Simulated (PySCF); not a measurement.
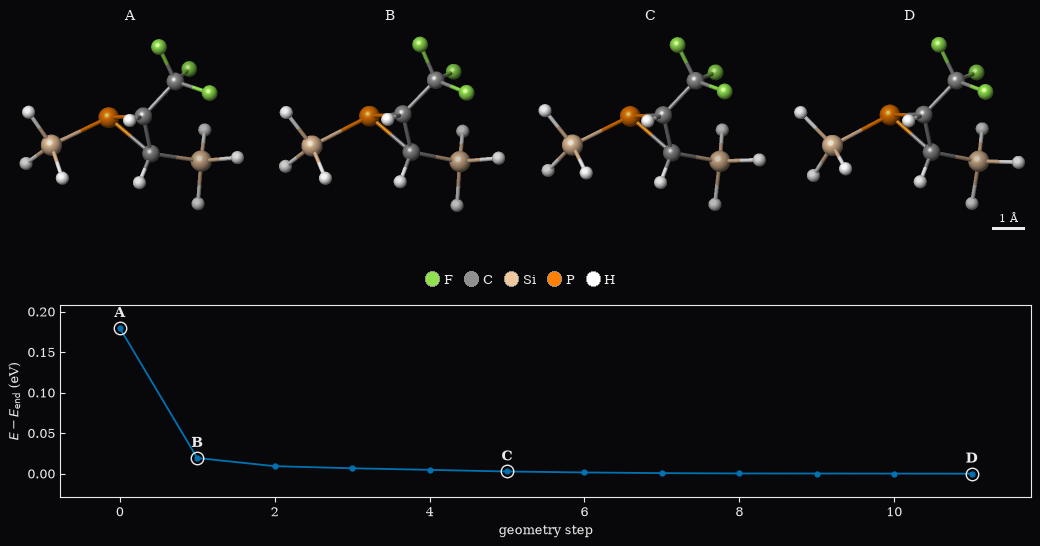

Frames of a relaxation of C3H8F3PSi2, marked on the history of the run. Style: ball-and-stick. Shown from a free direction.

The start comes from GFN2-xTB. Its atoms were then displaced at random by about 0.01 Å.

All numbers below come from PBE0-D3(BJ)/def2-SVP geometry optimisation, gas phase (PySCF 2.14.0, density-fitted response routines). 

Question: Describe the path.

Answer: The largest move after the best rigid fit is that of an H atom, 0.46 Å. By element the largest moves are H 0.46 Å, F 0.37 Å, C 0.13 Å, Si 0.12 Å, P 0.09 Å. Near-neighbour distances that change, for instance: H–Si 1.448 → 1.494 Å, P–Si 2.226 → 2.271 Å, C–F 1.356 → 1.332 Å, C–H 1.072 → 1.096 Å. Among the angles between lasting bonds that change: C–C–Si 123.1° → 126.7°, C–C–H 119.5° → 116.3°, C–C–P 116.1° → 119.2°. The energy falls by 0.180 eV in 11 geometry steps. From step 0 to 1: an F atom moves most (0.25 Å), energy −0.160 eV. From step 1 to 5: an H atom moves most (0.22 Å), energy −0.017 eV. From step 5 to 11: H atoms move most (0.23 Å), energy −0.003 eV.

Cost: the PBE0-D3(BJ)/def2-SVP geometry optimisation behind this (17 atoms in its input) needed 3.3 min of wall time on one thread of Arm Neoverse V2, with a peak memory of 0.87 GiB. The host was shared with other jobs.
